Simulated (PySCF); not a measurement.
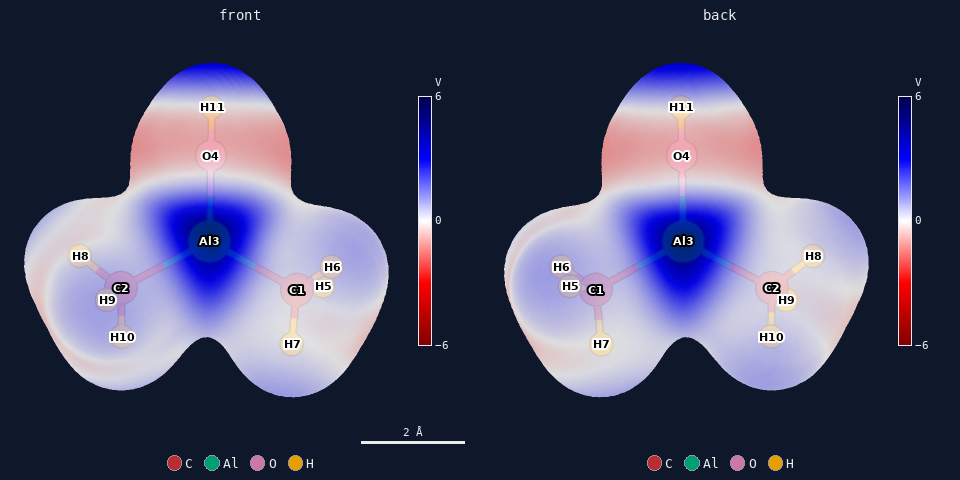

*C₂H₇AlO. The electrostatic potential painted on the density surface at 0.004 e/bohr³, seen from the front and from behind; red is negative and blue positive.*

Geometry: PBE0-D3(BJ)/pcseg-1.

The calculation used PySCF, Gaussian-basis quantum chemistry of an isolated molecule with PySCF, energy and nuclear gradient, functional PBE0.

```json
{"atom": "C", "x (Å)": "-1.5935", "y (Å)": "1.4353", "z (Å)": "-2.5345"}
{"atom": "C", "x (Å)": "0.2913", "y (Å)": "0.2359", "z (Å)": "0.0782"}
{"atom": "Al", "x (Å)": "-0.0478", "y (Å)": "0.4734", "z (Å)": "-1.8294"}
{"atom": "O", "x (Å)": "1.0346", "y (Å)": "-0.1895", "z (Å)": "-2.9305"}
{"atom": "H", "x (Å)": "-1.2799", "y (Å)": "2.3834", "z (Å)": "-2.9964"}
{"atom": "H", "x (Å)": "-2.0939", "y (Å)": "0.8594", "z (Å)": "-3.3256"}
{"atom": "H", "x (Å)": "-2.3386", "y (Å)": "1.6760", "z (Å)": "-1.7649"}
{"atom": "H", "x (Å)": "1.3469", "y (Å)": "0.0210", "z (Å)": "0.2888"}
{"atom": "H", "x (Å)": "-0.2931", "y (Å)": "-0.6117", "z (Å)": "0.4680"}
{"atom": "H", "x (Å)": "-0.0053", "y (Å)": "1.1163", "z (Å)": "0.6651"}
{"atom": "H", "x (Å)": "1.6484", "y (Å)": "-0.5594", "z (Å)": "-3.5498"}
```

Question: Where is the surface potential most negative and most positive?

Answer: The most negative region (about −1.1 V) lies over O4, the most positive (about +5.1 V) over Al3. O4 is a likely acceptor of a hydrogen bond.

Question: How polar is the molecule by this calculation?

Answer: Its dipole moment is 0.43 D.

Timing: the PySCF run behind this (11 atoms in its input) took 21 s of wall time on 2 threads of AMD EPYC 7B13 (Zen 3). The host was shared with other jobs.
